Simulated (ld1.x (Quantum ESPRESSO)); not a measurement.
## Pseudopotential generation: Es (part 2 of 2)

The same run, continued: einsteinium (Es, Z = 99), core [Xe] 4f14 5d10 5f10, reference valence 6s2 6p6 6d2 7s1 7p0, valence charge 11. Method: TM potential, LDA (PZ), fully relativistic, made with ld1.x (Quantum ESPRESSO) 7.5.

Output of the test run (extracts), continued:
```
     ---------------------- Testing the pseudopotential ----------------------

     Es
     dirac relativistic calculation

     atomic number is 99.00   valence charge is 11.00
     dft =PZ   lsd =0 sic =0 latt =0  beta=0.20 tr2=1.0E-14
     mesh =1297 r(mesh) =  99.97100 xmin = -7.00 dx = 0.01250

     n l  j  nl             e AE (Ry)       e PS (Ry)    De AE-PS (Ry)
     1 0 0.5 6S   1( 2.00)       -4.55815       -4.52081       -0.03734  !
     2 1 0.5 6P   1( 2.00)       -2.87000       -2.83658       -0.03341  !
     2 1 1.5 6P   1( 4.00)       -1.80364       -1.77667       -0.02697  !
     3 2 1.5 6D   1( 0.40)       -0.16889       -0.12614       -0.04275  !
     3 2 2.5 6D   1( 0.60)       -0.12333       -0.12614        0.00281
     2 0 0.5 7S   1( 2.00)       -0.36556       -0.40464        0.03907  !
     3 1 0.5 7P   1( 0.00)       -0.13100       -0.12452       -0.00648  !
     3 1 1.5 7P   1( 0.00)       -0.07425       -0.07240       -0.00185

     eps = 9.2E-15  iter = 16

     Etot =  -67980.473017 Ry,  -33990.236509 Ha, -924921.454227 eV
     Etotps =  -107.330332 Ry,     -53.665166 Ha,   -1460.303562 eV
     dEtot_ae =      -0.227879 Ry
     dEtot_ps =      -0.281462 Ry,   Delta E=       0.053583 Ry

     Ekin =      21.206393 Ry,      10.603197 Ha,     288.527679 eV
     Encl =    -132.367710 Ry,     -66.183855 Ha,   -1800.954437 eV
     Ehrt =      57.010486 Ry,      28.505243 Ha,     775.667174 eV
     Ecxc =     -43.459332 Ry,     -21.729666 Ha,    -591.294340 eV
     (Ecc =     -28.889856 Ry,     -14.444928 Ha,    -393.066516 eV)
     Epseu=      -9.720169 Ry,      -4.860085 Ha,    -132.249638 eV

     ---------------------- End of pseudopotential test ----------------------

     ---------------------- Testing the pseudopotential ----------------------

     Es
     dirac relativistic calculation

     atomic number is 99.00   valence charge is 11.00
     dft =PZ   lsd =0 sic =0 latt =0  beta=0.20 tr2=1.0E-14
     mesh =1297 r(mesh) =  99.97100 xmin = -7.00 dx = 0.01250

     n l  j  nl             e AE (Ry)       e PS (Ry)    De AE-PS (Ry)
     1 0 0.5 6S   1( 2.00)       -5.05241       -5.06581        0.01340  !
     2 1 0.5 6P   1( 2.00)       -3.36402       -3.37710        0.01308  !
     2 1 1.5 6P   1( 4.00)       -2.29560       -2.30820        0.01260  !
     3 2 1.5 6D   1( 0.40)       -0.62014       -0.59642       -0.02371  !
     3 2 2.5 6D   1( 0.60)       -0.56370       -0.59642        0.03272  !
     2 0 0.5 7S   1( 1.00)       -0.78219       -0.86269        0.08050  !
     3 1 0.5 7P   1( 0.00)       -0.49580       -0.50915        0.01336  !
     3 1 1.5 7P   1( 0.00)       -0.39860       -0.41761        0.01901  !

     eps = 5.4E-15  iter = 12

     Etot =  -67979.904016 Ry,  -33989.952008 Ha, -924913.712570 eV
     Etotps =  -106.703611 Ry,     -53.351806 Ha,   -1451.776589 eV
     dEtot_ae =       0.341122 Ry
     dEtot_ps =       0.345259 Ry,   Delta E=      -0.004137 Ry

     Ekin =      20.981402 Ry,      10.490701 Ha,     285.466523 eV
     Encl =    -126.464178 Ry,     -63.232089 Ha,   -1720.632799 eV
     Ehrt =      51.485803 Ry,      25.742901 Ha,     700.500033 eV
     Ecxc =     -42.989047 Ry,     -21.494523 Ha,    -584.895776 eV
     (Ecc =     -28.889856 Ry,     -14.444928 Ha,    -393.066516 eV)
     Epseu=      -9.717592 Ry,      -4.858796 Ha,    -132.214571 eV

     ---------------------- End of pseudopotential test ----------------------

     ---------------------- Testing the pseudopotential ----------------------

     Es
     dirac relativistic calculation

     atomic number is 99.00   valence charge is 11.00
     dft =PZ   lsd =0 sic =0 latt =0  beta=0.20 tr2=1.0E-14
     mesh =1297 r(mesh) =  99.97100 xmin = -7.00 dx = 0.01250

     n l  j  nl             e AE (Ry)       e PS (Ry)    De AE-PS (Ry)
     1 0 0.5 6S   1( 2.00)       -5.62543       -5.72480        0.09937  !
     2 1 0.5 6P   1( 2.00)       -3.93584       -4.02681        0.09097  !
     2 1 1.5 6P   1( 4.00)       -2.86214       -2.93988        0.07774  !
     3 2 1.5 6D   1( 0.40)       -1.13459       -1.15224        0.01766  !
     3 2 2.5 6D   1( 0.60)       -1.06732       -1.15224        0.08493  !
     2 0 0.5 7S   1( 0.00)       -1.23913       -1.39560        0.15646  !
     3 1 0.5 7P   1( 0.00)       -0.90093       -0.96044        0.05951  !
     3 1 1.5 7P   1( 0.00)       -0.76304       -0.83299        0.06995  !

     eps = 1.6E-15  iter =  9

     Etot =  -67978.895103 Ry,  -33989.447551 Ha, -924899.985606 eV
     Etotps =  -105.580487 Ry,     -52.790244 Ha,   -1436.495711 eV
     dEtot_ae =       1.350035 Ry
     dEtot_ps =       1.468383 Ry,   Delta E=      -0.118347 Ry

     Ekin =      20.431363 Ry,      10.215681 Ha,     277.982850 eV
     Encl =    -119.342028 Ry,     -59.671014 Ha,   -1623.731005 eV
     Ehrt =      45.446520 Ry,      22.723260 Ha,     618.331405 eV
     Ecxc =     -42.385341 Ry,     -21.192670 Ha,    -576.681939 eV
     (Ecc =     -28.889856 Ry,     -14.444928 Ha,    -393.066516 eV)
     Epseu=      -9.731002 Ry,      -4.865501 Ha,    -132.397022 eV

     ---------------------- End of pseudopotential test ----------------------

     ---------------------- Testing the pseudopotential ----------------------

     Es
     dirac relativistic calculation

     atomic number is 99.00   valence charge is 11.00
     dft =PZ   lsd =0 sic =0 latt =0  beta=0.20 tr2=1.0E-14
     mesh =1297 r(mesh) =  99.97100 xmin = -7.00 dx = 0.01250

     n l  j  nl             e AE (Ry)       e PS (Ry)    De AE-PS (Ry)
     1 0 0.5 6S   1( 2.00)       -4.53224       -4.51440       -0.01783  !
     2 1 0.5 6P   1( 2.00)       -2.84486       -2.82896       -0.01590  !
     2 1 1.5 6P   1( 4.00)       -1.78075       -1.76808       -0.01268  !
     3 2 1.5 6D   1( 0.60)       -0.15703       -0.12295       -0.03408  !
     3 2 2.5 6D   1( 0.90)       -0.11341       -0.12295        0.00953  !
     2 0 0.5 7S   1( 1.50)       -0.35888       -0.40444        0.04557  !
     3 1 0.5 7P   1( 0.00)       -0.12896       -0.12611       -0.00285
     3 1 1.5 7P   1( 0.00)       -0.07482       -0.07507        0.00025

     eps = 5.9E-15  iter = 15

     Etot =  -67980.359972 Ry,  -33990.179986 Ha, -924919.916170 eV
     Etotps =  -107.190320 Ry,     -53.595160 Ha,   -1458.398604 eV
     dEtot_ae =      -0.114834 Ry
     dEtot_ps =      -0.141450 Ry,   Delta E=       0.026616 Ry

     Ekin =      21.403385 Ry,      10.701693 Ha,     291.207893 eV
     Encl =    -132.530974 Ry,     -66.265487 Ha,   -1803.175759 eV
     Ehrt =      57.088407 Ry,      28.544203 Ha,     776.727344 eV
     Ecxc =     -43.450579 Ry,     -21.725289 Ha,    -591.175242 eV
     (Ecc =     -28.889856 Ry,     -14.444928 Ha,    -393.066516 eV)
     Epseu=      -9.700560 Ry,      -4.850280 Ha,    -131.982841 eV

     ---------------------- End of pseudopotential test ----------------------

     ---------------------- Testing the pseudopotential ----------------------

     Es
     dirac relativistic calculation

     atomic number is 99.00   valence charge is 11.00
     dft =PZ   lsd =0 sic =0 latt =0  beta=0.20 tr2=1.0E-14
     mesh =1297 r(mesh) =  99.97100 xmin = -7.00 dx = 0.01250

     n l  j  nl             e AE (Ry)       e PS (Ry)    De AE-PS (Ry)
     1 0 0.5 6S   1( 2.00)       -4.78926       -4.84324        0.05398  !
     2 1 0.5 6P   1( 2.00)       -3.10027       -3.14809        0.04782  !
     2 1 1.5 6P   1( 4.00)       -2.02938       -2.06751        0.03813  !
     3 2 1.5 6D   1( 0.40)       -0.34603       -0.32938       -0.01665  !
     3 2 2.5 6D   1( 0.60)       -0.29017       -0.32938        0.03921  !
     2 0 0.5 7S   1( 0.00)       -0.50649       -0.59395        0.08746  !
     3 1 0.5 7P   1( 0.67)       -0.23993       -0.24455        0.00462
     3 1 1.5 7P   1( 1.33)       -0.16416       -0.16821        0.00405

     eps = 4.1E-15  iter = 12

     Etot =  -67979.884280 Ry,  -33989.942140 Ha, -924913.444057 eV
     Etotps =  -106.618779 Ry,     -53.309389 Ha,   -1450.622388 eV
     dEtot_ae =       0.360857 Ry
     dEtot_ps =       0.430091 Ry,   Delta E=      -0.069234 Ry

     Ekin =      21.127182 Ry,      10.563591 Ha,     287.449949 eV
     Encl =    -128.972386 Ry,     -64.486193 Ha,   -1754.758702 eV
     Ehrt =      54.039839 Ry,      27.019919 Ha,     735.249464 eV
     Ecxc =     -43.026487 Ry,     -21.513244 Ha,    -585.405179 eV
     (Ecc =     -28.889856 Ry,     -14.444928 Ha,    -393.066516 eV)
     Epseu=      -9.786927 Ry,      -4.893463 Ha,    -133.157920 eV

     ---------------------- End of pseudopotential test ----------------------

     ---------------------- Testing the pseudopotential ----------------------

     Es
     dirac relativistic calculation

     atomic number is 99.00   valence charge is 11.00
     dft =PZ   lsd =0 sic =0 latt =0  beta=0.20 tr2=1.0E-14
     mesh =1297 r(mesh) =  99.97100 xmin = -7.00 dx = 0.01250

     n l  j  nl             e AE (Ry)       e PS (Ry)    De AE-PS (Ry)
     1 0 0.5 6S   1( 1.00)       -5.41428       -5.40840       -0.00588  !
     2 1 0.5 6P   1( 2.00)       -3.69913       -3.69023       -0.00891  !
     2 1 1.5 6P   1( 4.00)       -2.57975       -2.56650       -0.01325  !
     3 2 1.5 6D   1( 0.40)       -0.78479       -0.72413       -0.06066  !
     3 2 2.5 6D   1( 0.60)       -0.71243       -0.72413        0.01170  !
     2 0 0.5 7S   1( 2.00)       -0.87596       -0.96538        0.08942  !
     3 1 0.5 7P   1( 0.00)       -0.55764       -0.55177       -0.00587  !
     3 1 1.5 7P   1( 0.00)       -0.44240       -0.44938        0.00697  !

     eps = 7.8E-15  iter = 16

     Etot =  -67975.500390 Ry,  -33987.750195 Ha, -924853.798195 eV
     Etotps =  -102.377095 Ry,     -51.188548 Ha,   -1392.911342 eV
     dEtot_ae =       4.744748 Ry
     dEtot_ps =       4.671775 Ry,   Delta E=       0.072973 Ry

     Ekin =      21.355841 Ry,      10.677920 Ha,     290.561013 eV
     Encl =    -122.737522 Ry,     -61.368761 Ha,   -1669.929066 eV
     Ehrt =      48.956757 Ry,      24.478379 Ha,     666.090614 eV
     Ecxc =     -42.338078 Ry,     -21.169039 Ha,    -576.038899 eV
     (Ecc =     -28.889856 Ry,     -14.444928 Ha,    -393.066516 eV)
     Epseu=      -7.614092 Ry,      -3.807046 Ha,    -103.595004 eV

     ---------------------- End of pseudopotential test ----------------------

     ---------------------- Testing the pseudopotential ----------------------

     Es
     dirac relativistic calculation

     atomic number is 99.00   valence charge is 11.00
     dft =PZ   lsd =0 sic =0 latt =0  beta=0.20 tr2=1.0E-14
     mesh =1297 r(mesh) =  99.97100 xmin = -7.00 dx = 0.01250

     n l  j  nl             e AE (Ry)       e PS (Ry)    De AE-PS (Ry)
     1 0 0.5 6S   1( 2.00)       -5.15182       -5.11487       -0.03695  !
     2 1 0.5 6P   1( 2.00)       -3.46079       -3.42868       -0.03211  !
     2 1 1.5 6P   1( 4.00)       -2.38518       -2.36092       -0.02425  !
     3 2 1.5 6D   1( 0.00)       -0.68112       -0.63210       -0.04901  !
     3 2 2.5 6D   1( 0.00)       -0.62030       -0.63210        0.01181  !
     2 0 0.5 7S   1( 2.00)       -0.82336       -0.88501        0.06165  !
     3 1 0.5 7P   1( 0.00)       -0.52538       -0.52415       -0.00123
     3 1 1.5 7P   1( 0.00)       -0.42066       -0.42826        0.00760  !

     eps = 8.0E-16  iter = 22

     Etot =  -67980.091647 Ry,  -33990.045823 Ha, -924916.265419 eV
     Etotps =  -106.963366 Ry,     -53.481683 Ha,   -1455.310736 eV
     dEtot_ae =       0.153491 Ry
     dEtot_ps =       0.085504 Ry,   Delta E=       0.067987 Ry

     Ekin =      20.463648 Ry,      10.231824 Ha,     278.422121 eV
     Encl =    -125.675498 Ry,     -62.837749 Ha,   -1709.902258 eV
     Ehrt =      50.983158 Ry,      25.491579 Ha,     693.661197 eV
     Ecxc =     -42.966496 Ry,     -21.483248 Ha,    -584.588960 eV
     (Ecc =     -28.889856 Ry,     -14.444928 Ha,    -393.066516 eV)
     Epseu=      -9.768178 Ry,      -4.884089 Ha,    -132.902836 eV

     ---------------------- End of pseudopotential test ----------------------
```

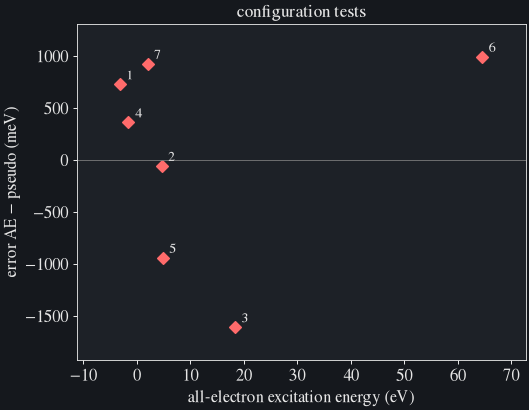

*Errors, all-electron minus pseudo, of the energies of valence configurations relative to the unpolarised reference 6s2 6p6 6d2 7s1 7p0. Points: 1 = 6s2 6p6 6d1 7s2 7p0; 2 = 6s2 6p6 6d1 7s1 7p0; 3 = 6s2 6p6 6d1 7s0 7p0; 4 = 6s2 6p6 6d1.5 7s1.5 7p0; 5 = 6s2 6p6 6d1 7s0 7p2; 6 = 6s1 6p6 6d1 7s2 7p0; 7 = 6s2 6p6 6d0 7s2 7p0.*

- Worst configuration: 6s2 6p6 6d1 7s0 7p0 (charge +2): the error is -1610 meV on an all-electron energy of +18.37 eV relative to the reference, or 8.8 %. Note that the pseudo-atom misses its own reference levels by up to 0.70 eV.
- Configurations within 10 meV and within 50 meV: 0 and 0 of 7.

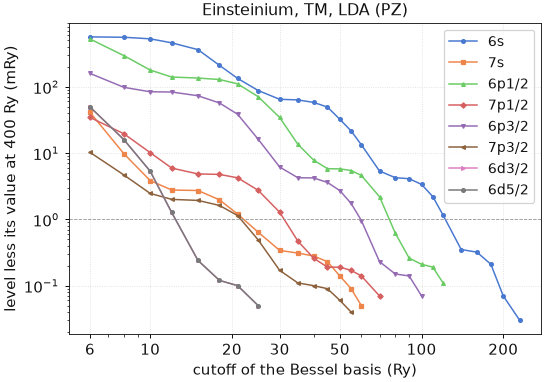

*The pseudo-atom Hamiltonian at the reference potential is diagonalised in spherical Bessel functions (20 bohr box) up to the cutoff. Curves: distance of each valence level from its value at 400 Ry.*

- Cutoffs from which each level stays within 1 mRy: 6s: 140 Ry; 7s: 25 Ry; 6p1/2: 80 Ry; 7p1/2: 35 Ry; 6p3/2: 60 Ry; 7p3/2: 25 Ry; 6d3/2: 15 Ry; 6d5/2: 15 Ry.
- Cutoffs for 10 and 1 mRy in the occupation-weighted sum of levels: 90 Ry and 140 Ry, on the ladder of cutoffs that was run.
- Hardest occupied shell: 6s: its level needs 140 Ry to come within 1 mRy, against 80 Ry for 6p. The potential isn't sound: the pseudo-atom misses its own reference levels by up to 0.70 eV.

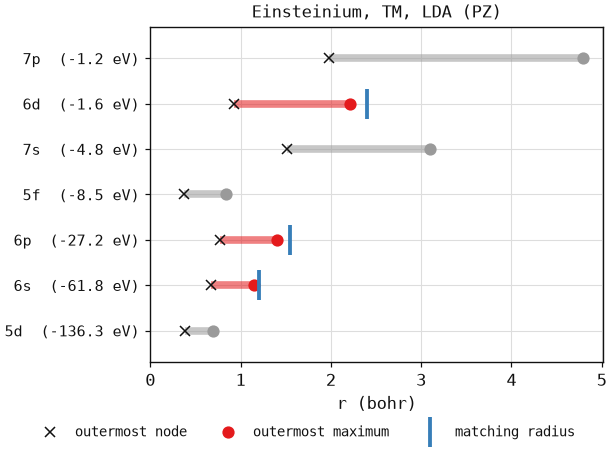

*Outer shells of the all-electron reference atom: each bar runs from the outermost node (or the nucleus) to the outermost maximum of u(r); the tick is the radius chosen for the pseudo-wave. Shells without a tick have no pseudo-wave of their own. Levels, nodes and maxima are from ld1.x, scalar-relativistic.*

- Radii against the shells: 6s: 1.20 bohr, outside the maximum; 6p: 1.55 bohr, outside the maximum; 6d: 2.40 bohr, outside the maximum.

Results in brief:

- outcome: generated; no spin-orbit splitting in 6d; the pseudo-atom misses its reference levels by up to 0.70 eV (7s, which has no pseudo-wave of its own); ld1.x warns of wrong node counts
- reference test: the pseudo-atom misses its own reference levels by up to 0.70 eV
- cutoffs needed: 90 Ry and 140 Ry (the cutoffs, on a coarse ladder, from which the occupation-weighted sum of valence levels, in a spherical-Bessel basis at the reference potential, stays within 10 and 1 mRy of its value at 400 Ry); ghost states and empty shells don't enter this sum
- ghost test: no ghost state below the valence levels in the s, p1/2, p3/2, d3/2, d5/2, f channels (spherical-Bessel basis up to 400 Ry, 20 bohr box)
- largest excitation error: -1610 meV (all-electron minus pseudo) for 6s2 6p6 6d1 7s0 7p0, out of 7 test configurations
- range over which the phases arctan(r u′/u) at the test radius agree within 0.05 rad (a looser test near the poles than one of phase shifts): s: up to about -1.0 Ry; p1/2: over the whole range computed; p3/2: up to about 0.9 Ry; d3/2: not judged, since its reference level lies on a steep step; d5/2: not judged, since its reference level lies on a steep step
- wall time: 4.8 s

Remarks:

An excitation error of 1610 meV in its own tests makes this a poorly transferable potential. The scattering phases part by more than π/2 and stay apart in s from about 3.0 Ry: a level there is either far displaced or one that only the pseudo-atom has. The potential has no spin-orbit splitting in 6d, whose channel is the local potential: both pseudo levels lie at −0.1214 Ry, against −0.1482 and −0.1063 Ry all-electron. ld1.x warns that it found 1 node in place of 0 for 6s. It picks states by counting nodes, so it can end on another state than the one meant. In the reference test the levels of these shells still match within 0.00007 Ry. The open f shell is frozen into the core, so the potential fits one valence alone and carries no f magnetism.
